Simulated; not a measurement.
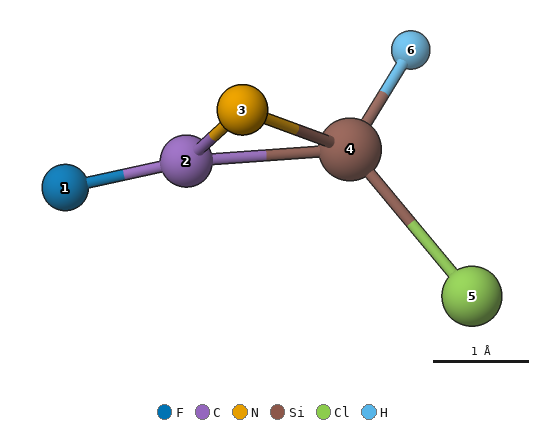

Figure 1. The structure as given in the input (ball-and-stick view, seen at a tilt; atoms are numbered from 1 in the order of the input). Bond lengths as drawn: Cl–Si 2.02 Å, C–F 1.31 Å, C–N 1.27 Å, C–Si 1.76 Å, H–Si 1.47 Å and N–Si 1.77 Å.

**Run report: CHClFNSi, geometry relaxation**

CHClFNSi, computed with PBE/def2-SVP, RKS.

The geometry comes from this level: PBE0-D4/def2-TZVP. Figures and captions count atoms from 1; the log counts them from 0 in places.

### Input file
```yaml
crystal:
  periodic: [false, false, false]
  atoms:
    - {symbol: F, position_ang: [0.158300, -2.281300, -0.638700]}
    - {symbol: C, position_ang: [0.216600, -1.043700, -0.212100]}
    - {symbol: "N", position_ang: [1.240300, -0.391700, 0.161000]}
    - {symbol: Si, position_ang: [-0.233900, 0.593200, 0.234800]}
    - {symbol: Cl, position_ang: [-0.525700, 2.070200, -1.116500]}
    - {symbol: H, position_ang: [-0.813600, 0.989400, 1.525400]}
basis:
  gaussian:
    orbitals: def2-SVP
hamiltonian:
  xc: {name: PBE}
relax:
  f_tol: 0.002
output: {orbitals: {seedname: orbitals}}
```

Launched with:
```bash
dft run molecule.yaml --threads 1 --pin off --max-ram 3480MiB --events-out events.jsonl --progress --plain --runs-dir runs
```

### What the program printed
```
The last accepted step is kept in runs//last_step.txt (removed where the run ends without a failure and the disk answers)
Functional definition: PBE
  name "PBE"
  parameter kappa = 0.804
  parameter beta = 0.06672455060314922
  exchange = pbe_x(kappa = kappa, mu = beta*pi^2/3)
  correlation = pbe_c(beta = beta)
927 factors; their error is unknown
mean field evaluation 1: about -25628.0197 eV, gradient 5.5e1 eV
mean field evaluation 2: about -25560.7668 eV, gradient 1.5e2 eV
mean field evaluation 4: about -25634.6886 eV, gradient 1.2e1 eV
mean field evaluation 8: about -25635.0065 eV, gradient 1.2e-1 eV
mean field evaluation 16: about -25634.9316 eV, gradient 1.4e-3 eV
mean field -25634.93160407 eV, -942.0663604689 hartree, gradient 3.6e-5 eV, S^2 0.000000; 0 other end points of the search recorded, 0 dependent functions left out
the calculation of the forces begins
reference -25634.93162878 eV, -942.0663613770 hartree; 27, 27 occupied and 56, 56 virtual orbitals, 927 factors
relax step   1: F+E_penalty+E_count = -25634.93160407 eV  Δ(F+E_penalty+E_count) = +0.000e0 eV  max|allowed force component| = 1.528e0 eV/Å  Δτ_max = 0.0000 Å  (29 SCF iters, accepted)
these checks for a lower state are left out or cut short: starts, cluster_reference, orbital_swaps, neighbouring_geometries, increment
927 factors; their error is unknown
mean field -25634.97856190 eV, -942.0680861372 hartree, gradient 1.9e-5 eV, S^2 0.000000; 0 other end points of the search recorded, 0 dependent functions left out
the calculation of the forces begins
reference -25634.97858665 eV, -942.0680870467 hartree; 27, 27 occupied and 56, 56 virtual orbitals, 927 factors
relax step   2: F+E_penalty+E_count = -25634.97856190 eV  Δ(F+E_penalty+E_count) = -4.696e-2 eV  max|allowed force component| = 6.342e-1 eV/Å  Δτ_max = 0.0393 Å  (30 SCF iters, accepted)
these checks for a lower state are left out or cut short: starts, cluster_reference, orbital_swaps, neighbouring_geometries, increment
927 factors; their error is unknown
mean field evaluation 32: about -25634.9901 eV, gradient 1.3e-3 eV
mean field -25634.99007732 eV, -942.0685093213 hartree, gradient 2.1e-5 eV, S^2 0.000000; 0 other end points of the search recorded, 0 dependent functions left out
the calculation of the forces begins
reference -25634.99010210 eV, -942.0685102318 hartree; 27, 27 occupied and 56, 56 virtual orbitals, 927 factors
relax step   3: F+E_penalty+E_count = -25634.99007732 eV  Δ(F+E_penalty+E_count) = -1.152e-2 eV  max|allowed force component| = 1.693e-1 eV/Å  Δτ_max = 0.0152 Å  (31 SCF iters, accepted)
these checks for a lower state are left out or cut short: starts, cluster_reference, orbital_swaps, neighbouring_geometries, increment
927 factors; their error is unknown
mean field -25634.99128624 eV, -942.0685537480 hartree, gradient 2.1e-5 eV, S^2 0.000000; 0 other end points of the search recorded, 0 dependent functions left out
the calculation of the forces begins
reference -25634.99131102 eV, -942.0685546590 hartree; 27, 27 occupied and 56, 56 virtual orbitals, 927 factors
relax step   4: F+E_penalty+E_count = -25634.99128624 eV  Δ(F+E_penalty+E_count) = -1.209e-3 eV  max|allowed force component| = 9.271e-2 eV/Å  Δτ_max = 0.0047 Å  (31 SCF iters, accepted)
these checks for a lower state are left out or cut short: starts, cluster_reference, orbital_swaps, neighbouring_geometries, increment
927 factors; their error is unknown
mean field -25634.99077784 eV, -942.0685350647 hartree, gradient 2.2e-5 eV, S^2 0.000000; 0 other end points of the search recorded, 0 dependent functions left out
the calculation of the forces begins
reference -25634.99080265 eV, -942.0685359764 hartree; 27, 27 occupied and 56, 56 virtual orbitals, 927 factors
relax step   5: F+E_penalty+E_count = -25634.99077784 eV  Δ(F+E_penalty+E_count) = +5.084e-4 eV  max|allowed force component| = 1.350e-1 eV/Å  Δτ_max = 0.0146 Å  (30 SCF iters, rejected (line search))
these checks for a lower state are left out or cut short: starts, cluster_reference, orbital_swaps, neighbouring_geometries, increment
927 factors; their error is unknown
mean field -25634.99172943 eV, -942.0685700352 hartree, gradient 2.2e-5 eV, S^2 0.000000; 0 other end points of the search recorded, 0 dependent functions left out
the calculation of the forces begins
reference -25634.99175424 eV, -942.0685709468 hartree; 27, 27 occupied and 56, 56 virtual orbitals, 927 factors
relax step   6: F+E_penalty+E_count = -25634.99172943 eV  Δ(F+E_penalty+E_count) = -4.432e-4 eV  max|allowed force component| = 2.135e-2 eV/Å  Δτ_max = 0.0065 Å  (31 SCF iters, accepted)
these checks for a lower state are left out or cut short: starts, cluster_reference, orbital_swaps, neighbouring_geometries, increment
927 factors; their error is unknown
mean field -25634.99174133 eV, -942.0685704722 hartree, gradient 2.2e-5 eV, S^2 0.000000; 0 other end points of the search recorded, 0 dependent functions left out
the calculation of the forces begins
reference -25634.99176613 eV, -942.0685713837 hartree; 27, 27 occupied and 56, 56 virtual orbitals, 927 factors
relax step   7: F+E_penalty+E_count = -25634.99174133 eV  Δ(F+E_penalty+E_count) = -1.189e-5 eV  max|allowed force component| = 4.090e-3 eV/Å  Δτ_max = 0.0026 Å  (31 SCF iters, accepted)
these checks for a lower state are left out or cut short: starts, cluster_reference, orbital_swaps, neighbouring_geometries, increment
927 factors; their error is unknown
mean field evaluation 64: about -25634.9917 eV, gradient 6.4e-2 eV
mean field -25634.99174397 eV, -942.0685705693 hartree, gradient 7.0e-6 eV, S^2 0.000000; 0 other end points of the search recorded, 0 dependent functions left out
the calculation of the forces begins
reference -25634.99176877 eV, -942.0685714809 hartree; 27, 27 occupied and 56, 56 virtual orbitals, 927 factors
relax step   8: F+E_penalty+E_count = -25634.99174397 eV  Δ(F+E_penalty+E_count) = -2.642e-6 eV  max|allowed force component| = 4.211e-4 eV/Å  Δτ_max = 0.0009 Å  (22 SCF iters, accepted)
```

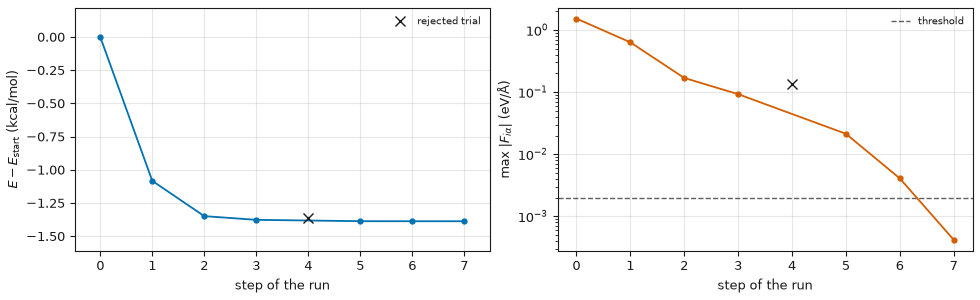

Figure 2. Progress of the relaxation, step by step (the first geometry is step 0 here and step 1 in the log).

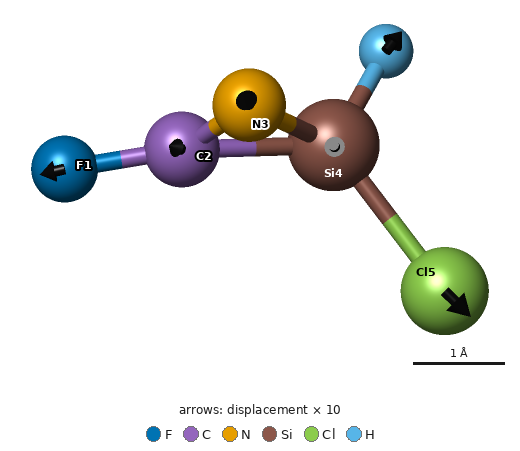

Figure 3. The starting structure with the displacements as black arrows, magnified 10 times (ball-and-stick view, seen at a tilt). The two geometries are laid on each other by the best rigid fit. The atom that moves furthest after the best rigid fit is Cl5 (0.041 Å). By element the largest moves are Cl 0.041 Å, H 0.031 Å, N 0.029 Å, F 0.028 Å, Si 0.025 Å, C 0.021 Å. Among the contacts that change: N3–Si4 1.774 → 1.825 Å, Si4–Cl5 2.023 → 2.058 Å, C2–Si4 1.756 → 1.785 Å, Si4–H6 1.469 → 1.487 Å. After 7 geometry steps the energy has fallen by 1.39 kcal/mol. The largest force component goes from 1.5 to 0.00042 eV/Å. The line search rejected the trial step at point 4 (counted from 0) and went back. (Atoms are counted from 1 in the order of the input.)

```
927 factors; their error is unknown
mean field -25634.99174397 eV, -942.0685705693 hartree, gradient 6.9e-6 eV, S^2 0.000000; 1 other end points of the search recorded, 0 dependent functions left out
the calculation of the forces begins
reference -25634.99176877 eV, -942.0685714809 hartree; 27, 27 occupied and 56, 56 virtual orbitals, 927 factors
Total energy: -25634.99176877 eV, -942.0685714809 hartree
Atom 0 at     0.153821    -2.307345    -0.648721 Å, force    -0.000066    -0.000077    -0.000002 eV/Å
Atom 1 at     0.231408    -1.058757    -0.213589 Å, force     0.000144     0.000421     0.000036 eV/Å
Atom 2 at     1.267635    -0.401283     0.166416 Å, force    -0.000274     0.000012    -0.000009 eV/Å
Atom 3 at    -0.259078     0.597003     0.236487 Å, force     0.000175    -0.000141    -0.000110 eV/Å
Atom 4 at    -0.531421     2.103363    -1.139128 Å, force     0.000024    -0.000178     0.000076 eV/Å
Atom 5 at    -0.820364     1.003119     1.552436 Å, force    -0.000003    -0.000037     0.000010 eV/Å
Dipole moment:    -0.349439     0.161554     0.152139 e Å
```

### Trajectory as extended XYZ (Å, eV, eV/Å), 8 frames, from step=1 to step=8
```
6
Properties=species:S:1:pos:R:3:forces:R:3 step=1 energy=-25634.93160
F     0.1583   -2.2813   -0.6387   -0.0938  -0.6443  -0.2303
C     0.2166   -1.0437   -0.2121   -0.5435  -0.6124  -0.2690
N     1.2403   -0.3917    0.1610    1.5281   0.1591   0.3002
Si   -0.2339    0.5932    0.2348   -0.7057   0.4603   0.3681
Cl   -0.5257    2.0702   -1.1165   -0.0811   0.5446  -0.4918
H    -0.8136    0.9894    1.5254   -0.1040   0.0926   0.3229
6
Properties=species:S:1:pos:R:3:forces:R:3 step=2 energy=-25634.97856
F     0.1633   -2.3029   -0.6407   -0.0607  -0.2219  -0.0840
C     0.2185   -1.0570   -0.2125   -0.0347  -0.2436  -0.0959
N     1.2486   -0.3921    0.1615    0.6342  -0.1236   0.0669
Si   -0.2469    0.5905    0.2366   -0.5095   0.6040  -0.0041
Cl   -0.5267    2.1040   -1.1365    0.0060  -0.0508   0.0428
H    -0.8149    0.9936    1.5455   -0.0353   0.0359   0.0743
6
Properties=species:S:1:pos:R:3:forces:R:3 step=3 energy=-25634.99008
F     0.1620   -2.3117   -0.6469   -0.0417  -0.0241  -0.0178
C     0.2240   -1.0620   -0.2160    0.1212   0.0548   0.0439
N     1.2604   -0.4003    0.1641    0.0693  -0.1075  -0.0243
Si   -0.2519    0.5967    0.2379   -0.1693   0.1237  -0.0142
Cl   -0.5316    2.1068   -1.1358    0.0105  -0.0323   0.0193
H    -0.8208    1.0066    1.5505    0.0099  -0.0146  -0.0069
6
Properties=species:S:1:pos:R:3:forces:R:3 step=4 energy=-25634.99129
F     0.1591   -2.3103   -0.6474   -0.0383  -0.0032  -0.0092
C     0.2265   -1.0605   -0.2149    0.0927   0.0556   0.0361
N     1.2648   -0.4019    0.1633   -0.0246  -0.0274  -0.0083
Si   -0.2554    0.5990    0.2383   -0.0384  -0.0173  -0.0202
Cl   -0.5309    2.1049   -1.1377    0.0014  -0.0039   0.0040
H    -0.8221    1.0049    1.5524    0.0071  -0.0037  -0.0024
6
Properties=species:S:1:pos:R:3:forces:R:3 step=5 energy=-25634.99078 accepted=F
F     0.1539   -2.3097   -0.6467    0.0425  -0.0541  -0.0055
C     0.2348   -1.0636   -0.2108   -0.1065   0.1350  -0.0031
N     1.2652   -0.3943    0.1611    0.0688  -0.0619   0.0115
Si   -0.2676    0.5924    0.2336    0.0175   0.0005   0.0112
Cl   -0.5258    2.1071   -1.1358   -0.0162  -0.0101  -0.0094
H    -0.8186    1.0041    1.5525   -0.0062  -0.0094  -0.0047
6
Properties=species:S:1:pos:R:3:forces:R:3 step=6 energy=-25634.99173
F     0.1538   -2.3072   -0.6494    0.0022  -0.0073  -0.0018
C     0.2317   -1.0589   -0.2140   -0.0141   0.0214   0.0071
N     1.2673   -0.4019    0.1680    0.0089   0.0029  -0.0027
Si   -0.2589    0.5974    0.2363    0.0019  -0.0189  -0.0015
Cl   -0.5322    2.1032   -1.1396    0.0023   0.0015  -0.0005
H    -0.8197    1.0034    1.5525   -0.0012   0.0006  -0.0005
6
Properties=species:S:1:pos:R:3:forces:R:3 step=7 energy=-25634.99174
F     0.1538   -2.3074   -0.6484   -0.0005  -0.0020  -0.0006
C     0.2314   -1.0588   -0.2134    0.0032   0.0006  -0.0010
N     1.2677   -0.4009    0.1656   -0.0041  -0.0013   0.0017
Si   -0.2594    0.5968    0.2365    0.0032   0.0017   0.0005
Cl   -0.5309    2.1034   -1.1389   -0.0018   0.0008  -0.0011
H    -0.8206    1.0030    1.5525    0.0000   0.0000   0.0006
6
Properties=species:S:1:pos:R:3:forces:R:3 step=8 energy=-25634.99174
F     0.1538   -2.3073   -0.6487   -0.0001  -0.0001   0.0000
C     0.2314   -1.0588   -0.2136    0.0001   0.0004   0.0000
N     1.2676   -0.4013    0.1664   -0.0003   0.0000   0.0000
Si   -0.2591    0.5970    0.2365    0.0002  -0.0001  -0.0001
Cl   -0.5314    2.1034   -1.1391    0.0000  -0.0002   0.0001
H    -0.8204    1.0031    1.5524    0.0000   0.0000   0.0000
```

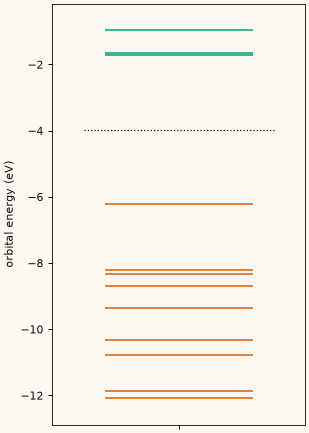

Figure 4. Orbital energies near the frontier; the dotted line parts filled from empty levels, and levels within 0.02 eV of each other stand side by side. Highest filled −6.23 eV, lowest empty −1.73 eV, 4.50 eV apart.

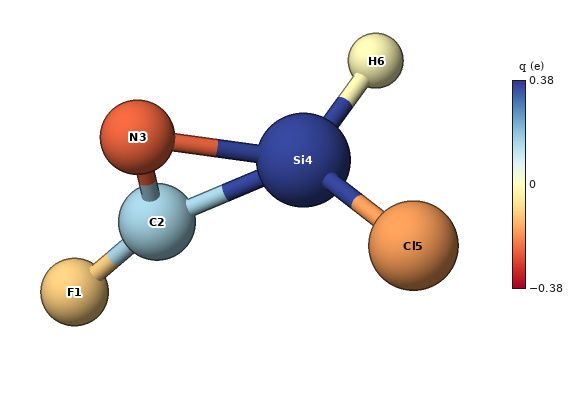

Figure 5. Mulliken charges, as the colour of each atom (ball-and-stick view, seen at a tilt; atoms are numbered from 1 in the order of the input; Mulliken charges depend strongly on the basis). By element: F −0.10, C +0.16, N −0.23, Si +0.36, Cl −0.17 and H −0.01 e.

### Key numbers

- outcome: converged
- total energy: −942.068571 hartree
- basis functions: 83
- largest force: 0.000 eV/Å
- SCF solution under orbital rotations: stable
- HOMO: −6.23 eV
- LUMO: −1.73 eV
- dipole moment: 1.99 D
- hardware: 1 thread of Arm Neoverse V2, 24 GiB of memory available, shared host
- wall time: 21 s
- peak memory: 0.17 GiB
